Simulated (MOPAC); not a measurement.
# PM6-D3 run of C2H3B (SMILES BC#C), part 2 of 2

MOPAC 23.2.5. Earlier steps stand in the parts before.

## Step 3: The doublet cation: a geometry optimisation at PM6-D3

c2h3b.mop

```
DOUBLET UHF CYCLES=300 CHARGE=1 GNORM=0.05 DISP PM6-D3 AUX(PRECISION=6) THREADS=1
C2H3B optimise

B     -0.853689 1     0.662441 1    -0.410836 1
C      0.251482 1    -0.201788 1     0.102937 1
C      1.202967 1    -0.945927 1     0.545149 1
H     -1.760313 1     0.136349 1    -0.959717 1
H     -0.768304 1     1.830684 1    -0.243763 1
H      1.962354 1    -1.539843 1     0.898092 1
```

Started as:

```
mopac c2h3b.mop
```

c2h3b.out:

```text
MOPAC v23.2.5
PM6-D3 CALCULATION RESULTS

 *  PM6-D3     - CORRECT DISPERSION USING D3 METHOD
 *  DOUBLET    - SPIN STATE DEFINED AS A DOUBLET
 *  UHF        - UNRESTRICTED HARTREE-FOCK CALCULATION
 *
 *
 *
 *                 CHARGE ON SYSTEM = +1
 *
 *
 *
 *  THREADS=1  - MULTI-THREADING NOT USED
 *  CYCLES=    - DO A MAXIMUM OF 300 STEPS
 *  GNORM      - EXIT WHEN GRADIENT NORM DROPS BELOW 0.050
 *  AUX        - OUTPUT AUXILIARY INFORMATION
 *  DISP       - PRINT DISPERSION AND HYDROGEN BOND ENERGIES
DOUBLET UHF CYCLES=300 CHARGE=1 GNORM=0.05 DISP PM6-D3 AUX(PRECISION=6) THREADS=1
 C2H3B optimise

   ATOM   CHEMICAL          X               Y               Z
  NUMBER   SYMBOL      (ANGSTROMS)     (ANGSTROMS)     (ANGSTROMS)

     1       B         -0.85368900  *   0.66244100  *  -0.41083600  *
     2       C          0.25148200  *  -0.20178800  *   0.10293700  *
     3       C          1.20296700  *  -0.94592700  *   0.54514900  *
     4       H         -1.76031300  *   0.13634900  *  -0.95971700  *
     5       H         -0.76830400  *   1.83068400  *  -0.24376300  *
     6       H          1.96235400  *  -1.53984300  *   0.89809200  *

          CARTESIAN COORDINATES

    NO.       ATOM           X           Y           Z

     1         B         -0.8537      0.6624     -0.4108
     2         C          0.2515     -0.2018      0.1029
     3         C          1.2030     -0.9459      0.5451
     4         H         -1.7603      0.1363     -0.9597
     5         H         -0.7683      1.8307     -0.2438
     6         H          1.9624     -1.5398      0.8981

           Empirical Formula: C2 H3 B  =     6 atoms

      MOLECULAR POINT GROUP   :   C2v

 DOUBLET STATE CALCULATION

          UHF CALCULATION, NO. OF ALPHA ELECTRONS =    7
                           NO. OF BETA  ELECTRONS =    6

          Geometry optimization using EF

          DIAGONAL MATRIX USED AS START HESSIAN

 CYCLE:     1 TIME:   0.004 TIME LEFT:  2.00D  GRAD.:   161.183 HEAT:  300.2885
 CYCLE:     2 TIME:   0.008 TIME LEFT:  2.00D  GRAD.:   132.509 HEAT:  298.9242
 CYCLE:     3 TIME:   0.000 TIME LEFT:  2.00D  GRAD.:    47.445 HEAT:  298.1214
 CYCLE:     4 TIME:   0.004 TIME LEFT:  2.00D  GRAD.:    12.425 HEAT:  297.9675
 CYCLE:     5 TIME:   0.004 TIME LEFT:  2.00D  GRAD.:     6.403 HEAT:  297.9141
 CYCLE:     6 TIME:   0.000 TIME LEFT:  2.00D  GRAD.:     4.051 HEAT:  297.8865
 CYCLE:     7 TIME:   0.000 TIME LEFT:  2.00D  GRAD.:     6.508 HEAT:  297.8371
 CYCLE:     8 TIME:   0.004 TIME LEFT:  2.00D  GRAD.:     6.307 HEAT:  297.8048
 CYCLE:     9 TIME:   0.000 TIME LEFT:  2.00D  GRAD.:     2.447 HEAT:  297.7831
 CYCLE:    10 TIME:   0.004 TIME LEFT:  2.00D  GRAD.:     3.623 HEAT:  297.7668
 CYCLE:    11 TIME:   0.004 TIME LEFT:  2.00D  GRAD.:     2.938 HEAT:  297.7567
 CYCLE:    12 TIME:   0.004 TIME LEFT:  2.00D  GRAD.:     2.148 HEAT:  297.7386
 CYCLE:    13 TIME:   0.004 TIME LEFT:  2.00D  GRAD.:     2.903 HEAT:  297.6925
 CYCLE:    14 TIME:   0.004 TIME LEFT:  2.00D  GRAD.:     3.691 HEAT:  297.6088
 CYCLE:    15 TIME:   0.000 TIME LEFT:  2.00D  GRAD.:     5.308 HEAT:  297.4141
 CYCLE:    16 TIME:   0.004 TIME LEFT:  2.00D  GRAD.:     9.219 HEAT:  296.9653
 CYCLE:    17 TIME:   0.004 TIME LEFT:  2.00D  GRAD.:    16.512 HEAT:  295.9726
 CYCLE:    18 TIME:   0.004 TIME LEFT:  2.00D  GRAD.:    31.834 HEAT:  292.1441
 CYCLE:    19 TIME:   0.000 TIME LEFT:  2.00D  GRAD.:    23.270 HEAT:  291.4555
 CYCLE:    20 TIME:   0.004 TIME LEFT:  2.00D  GRAD.:     8.278 HEAT:  291.3552
 CYCLE:    21 TIME:   0.000 TIME LEFT:  2.00D  GRAD.:    10.829 HEAT:  291.3480
 CYCLE:    22 TIME:   0.004 TIME LEFT:  2.00D  GRAD.:     2.773 HEAT:  291.3057
 CYCLE:    23 TIME:   0.000 TIME LEFT:  2.00D  GRAD.:     2.467 HEAT:  291.2958
 CYCLE:    24 TIME:   0.000 TIME LEFT:  2.00D  GRAD.:     2.736 HEAT:  291.2905
 CYCLE:    25 TIME:   0.004 TIME LEFT:  2.00D  GRAD.:     1.617 HEAT:  291.2888
 CYCLE:    26 TIME:   0.000 TIME LEFT:  2.00D  GRAD.:     0.831 HEAT:  291.2879
 CYCLE:    27 TIME:   0.000 TIME LEFT:  2.00D  GRAD.:     0.946 HEAT:  291.2873
 CYCLE:    28 TIME:   0.004 TIME LEFT:  2.00D  GRAD.:     0.962 HEAT:  291.2868
 CYCLE:    29 TIME:   0.000 TIME LEFT:  2.00D  GRAD.:     0.635 HEAT:  291.2861
 CYCLE:    30 TIME:   0.000 TIME LEFT:  2.00D  GRAD.:     0.438 HEAT:  291.2857
 CYCLE:    31 TIME:   0.004 TIME LEFT:  2.00D  GRAD.:     0.495 HEAT:  291.2852
 CYCLE:    32 TIME:   0.000 TIME LEFT:  2.00D  GRAD.:     4.051 HEAT:  291.2938
 CYCLE:    33 TIME:   0.004 TIME LEFT:  2.00D  GRAD.:     1.126 HEAT:  291.2830
 CYCLE:    34 TIME:   0.008 TIME LEFT:  2.00D  GRAD.:     0.576 HEAT:  291.2826
 CYCLE:    35 TIME:   0.000 TIME LEFT:  2.00D  GRAD.:     0.682 HEAT:  291.2817
 CYCLE:    36 TIME:   0.004 TIME LEFT:  2.00D  GRAD.:     0.819 HEAT:  291.2804
 CYCLE:    37 TIME:   0.000 TIME LEFT:  2.00D  GRAD.:     1.266 HEAT:  291.2803
 CYCLE:    38 TIME:   0.004 TIME LEFT:  2.00D  GRAD.:     0.760 HEAT:  291.2797
 CYCLE:    39 TIME:   0.004 TIME LEFT:  2.00D  GRAD.:     1.786 HEAT:  291.2877
 CYCLE:    40 TIME:   0.000 TIME LEFT:  2.00D  GRAD.:     0.324 HEAT:  291.2791
 CYCLE:    41 TIME:   0.004 TIME LEFT:  2.00D  GRAD.:     0.510 HEAT:  291.2790
 CYCLE:    42 TIME:   0.000 TIME LEFT:  2.00D  GRAD.:     0.436 HEAT:  291.2787
 CYCLE:    43 TIME:   0.004 TIME LEFT:  2.00D  GRAD.:     0.740 HEAT:  291.2779
 CYCLE:    44 TIME:   0.000 TIME LEFT:  2.00D  GRAD.:     0.539 HEAT:  291.2778
 CYCLE:    45 TIME:   0.000 TIME LEFT:  2.00D  GRAD.:     0.225 HEAT:  291.2778
 CYCLE:    46 TIME:   0.004 TIME LEFT:  2.00D  GRAD.:     0.137 HEAT:  291.2777
 CYCLE:    47 TIME:   0.000 TIME LEFT:  2.00D  GRAD.:     0.346 HEAT:  291.2781
 CYCLE:    48 TIME:   0.000 TIME LEFT:  2.00D  GRAD.:     0.104 HEAT:  291.2777
 CYCLE:    49 TIME:   0.004 TIME LEFT:  2.00D  GRAD.:     0.058 HEAT:  291.2777
 CYCLE:    50 TIME:   0.000 TIME LEFT:  2.00D  GRAD.:     0.080 HEAT:  291.2777
 CYCLE:    51 TIME:   0.000 TIME LEFT:  2.00D  GRAD.:     0.046 HEAT:  291.2777

     GRADIENT =  0.04630 IS LESS THAN CUTOFF =  0.05000

 -------------------------------------------------------------------------------
 DOUBLET UHF CYCLES=300 CHARGE=1 GNORM=0.05 DISP PM6-D3 AUX(PRECISION=6) THREADS=1
 C2H3B optimise

     GEOMETRY OPTIMISED USING EIGENVECTOR FOLLOWING (EF).
     SCF FIELD WAS ACHIEVED

                              PM6-D3 CALCULATION

          FINAL HEAT OF FORMATION =        291.27770 KCAL/MOL =    1218.70588 KJ/MOL

          TOTAL ENERGY            =      -7578.26146 KCAL/MOL = ELECTRONIC ENERGY + CORE-CORE REPULSION
          ENERGY OF ATOMS         =       7867.43520 KCAL/MOL
                              SUM =        289.17374 KCAL/MOL
          DISPERSION ENERGY       =         -0.38733 KCAL/MOL
                              SUM =        288.78641 KCAL/MOL = FINAL HEAT OF FORMATION

     *    WARNING - An energy term is incorrect or missing!

     *    FINAL HEAT OF FORMATION     =    291.27770 KCAL/MOL
     *    SUM OF CONTRIBUTIONS TO HoF =    288.78641 KCAL/MOL
     *                     DIFFERENCE =      2.49128 KCAL/MOL

          TOTAL ENERGY            =       -328.62452 EV
          ELECTRONIC ENERGY       =       -837.56092 EV
          CORE-CORE REPULSION     =        508.93640 EV
          COSMO AREA              =         89.84 SQUARE ANGSTROMS
          COSMO VOLUME            =         71.37 CUBIC ANGSTROMS

          GRADIENT NORM           =          0.04630          =       0.01890 PER ATOM
          IONIZATION POTENTIAL    =         14.801590 EV
          ALPHA SOMO LUMO (EV)    =        -14.802 -6.491
          BETA  SOMO LUMO (EV)    =        -16.837 -7.012
          NO. OF ALPHA ELECTRONS  =          7
          NO. OF BETA  ELECTRONS  =          6
          MOLECULAR WEIGHT        =         37.8557         POINT GROUP:  C2v

          MOLECULAR DIMENSIONS (Angstroms)

            Atom       Atom       Distance
            H     6    H     5     4.88923
            H     5    H     4     1.18927
            C     2    H     5     0.00044

          SCF CALCULATIONS        =         61

          WALL-CLOCK TIME         =      0.125 SECONDS
          COMPUTATION TIME        =      0.111 SECONDS

   ATOM   CHEMICAL          X               Y               Z
  NUMBER   SYMBOL      (ANGSTROMS)     (ANGSTROMS)     (ANGSTROMS)

     1       B         -0.76354377  *   0.59317561  *  -0.36927624  *
     2       C          0.28463940  *  -0.22701243  *   0.11823615  *
     3       C          1.24508141  *  -0.97880804  *   0.56520532  *
     4       H         -1.85347323  *   0.73279655  *  -0.94904831  *
     5       H         -1.28670050  *   1.70645874  *  -0.53980821  *
     6       H          2.01884565  *  -1.58464016  *   0.92531266  *

                             CARTESIAN COORDINATES

   1    B       -0.763543769     0.593175611    -0.369276239
   2    C        0.284639402    -0.227012429     0.118236147
   3    C        1.245081412    -0.978808039     0.565205318
   4    H       -1.853473235     0.732796546    -0.949048315
   5    H       -1.286700495     1.706458735    -0.539808206
   6    H        2.018845651    -1.584640155     0.925312656

           Empirical Formula: C2 H3 B  =     6 atoms

      MOLECULAR POINT GROUP   :   C2v

          ALPHA EIGENVALUES
 -31.14047 -26.35778 -24.43601 -20.91999 -17.38101 -16.81756 -14.80159  -6.49064
  -4.86094  -4.73547  -3.57670  -2.26560  -0.63491  -0.45494   1.07618

           BETA EIGENVALUES
 -31.04959 -25.85759 -23.60554 -20.75317 -16.85972 -16.83688  -7.01202  -6.12914
  -4.43288  -3.97788  -3.54987  -1.21493  -0.57697  -0.27178   1.14261

              NET ATOMIC CHARGES AND DIPOLE CONTRIBUTIONS

  ATOM NO.   TYPE          CHARGE      No. of ELECS.   s-Pop       p-Pop
    1          B           0.642804        2.3572     0.93766     1.41954
    2          C          -0.417095        4.4171     1.15698     3.26012
    3          C           0.253587        3.7464     1.21463     2.53179
    4          H           0.148814        0.8512     0.85119
    5          H           0.149732        0.8503     0.85027
    6          H           0.222158        0.7778     0.77784
 DIPOLE           X         Y         Z       TOTAL
 POINT-CHG.    -2.648     2.069    -1.231     3.578
 HYBRID        -0.088     0.066    -0.042     0.117
 SUM           -2.736     2.134    -1.272     3.696

          ATOMIC ORBITAL ELECTRON POPULATIONS

     Atom    s        px        py        pz
    1  B   0.93766   0.54659   0.61143   0.26152
    2  C   1.15698   1.06764   1.06118   1.13129
    3  C   1.21463   0.89405   0.88786   0.74988
    4  H   0.85119
    5  H   0.85027
    6  H   0.77784

                    (SZ)    =    0.500000
                    (S**2)  =    0.814605

          ATOMIC ORBITAL SPIN POPULATIONS

    Atom   Total    s     px     py     pz
         Atomic
    1  B  0.3619 -0.004  0.080  0.247  0.039
    2  C -0.3170 -0.017 -0.075 -0.139 -0.086
    3  C  0.4324  0.011  0.100  0.218  0.103
    4  H  0.2685  0.268
    5  H  0.2658  0.266
    6  H -0.0116 -0.012

 *                    *
 * JOB ENDED NORMALLY *
 *                    *

 TOTAL JOB TIME:             0.13 SECONDS

 == MOPAC DONE ==
```

It took 0.16 s on 1 thread of Arm Neoverse N1, shared host.

The path in brief:

```
step  energy from the first frame kept (eV)  largest force (eV/Å)
   0                                 0.0000                5.4678
   3                                -0.1006                0.4675
   6                                -0.1063                0.1697
   9                                -0.1094                0.1341
  12                                -0.1126                0.0697
  15                                -0.1441                0.2464
  18                                -0.3830                0.6670
  21                                -0.3895                0.0941
  24                                -0.3903                0.0535
  27                                -0.3904                0.0293
  30                                -0.3904                0.0159
  33                                -0.3905                0.0158
  36                                -0.3906                0.0379
  39                                -0.3907                0.0094
  42                                -0.3907                0.0200
  45                                -0.3907                0.0048
  48                                -0.3907                0.0018
  50                                -0.3907                0.0016
```

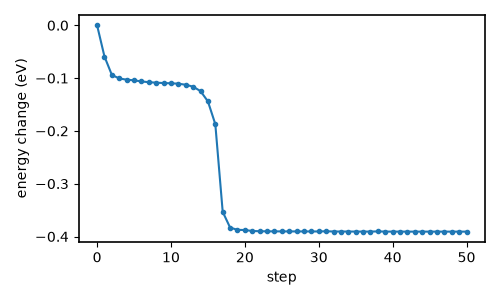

Energy along the run.

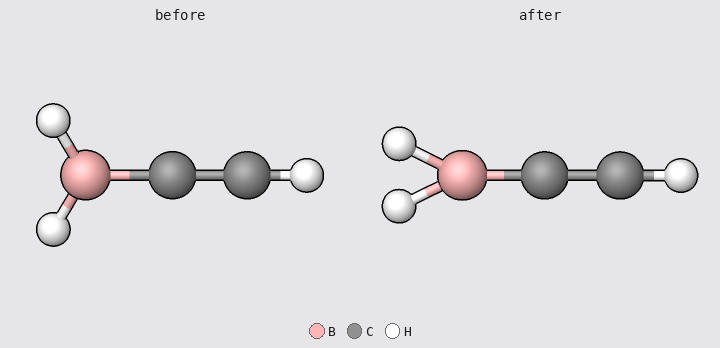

Before and after, at one scale.

After the run. Bond lengths: B1–C2 1.417 Å, C2–C3 1.299 Å, B1–H4 1.242 Å, B1–H5 1.242 Å, C3–H6 1.047 Å. Angles: B1–C2–C3 180.0°, C2–B1–H4 151.0°, C2–B1–H5 151.3°, C2–C3–H6 180.0°, H4–B1–H5 57.7°.

## Step 4: Results

This closing draws on all 2 parts.

Level: PM6-D3.

| quantity | value |
| --- | --- |
| run 1, PM6-D3: total energy at the end | -12.42971 Eh |
| run 1, PM6-D3: dipole moment | 0.19 D |
| run 1, PM6-D3: HOMO energy | -10.19 eV |
| run 1, PM6-D3: LUMO energy | -0.70 eV |
| run 1, PM6-D3: HOMO–LUMO gap | 9.48 eV |
| run 1, PM6-D3: dispersion energy | -1.50 kJ/mol |
| run 1, PM6-D3: heat of formation | 72.0 kcal/mol |
| doublet cation: total energy at the end | -12.07673 Eh |
| doublet cation: HOMO energy (over α and β) | -14.80 eV |
| doublet cation: LUMO energy (over α and β) | -7.01 eV |
| doublet cation: dispersion energy | -1.62 kJ/mol |
| doublet cation: heat of formation | 291.3 kcal/mol |
| doublet cation: ⟨S²⟩ | 0.815 |
| adiabatic ionisation energy (to the doublet cation, no zero-point term) | 9.508 eV |

What this shows: The adiabatic ionisation energy (to the doublet cation, no zero-point term) is 9.51 eV (219 kcal/mol). The optimisation (run 1, PM6-D3) took 24 steps and changed the energy by -0.028 eV. The optimisation (doublet cation) took 50 steps and changed the energy by -0.391 eV.
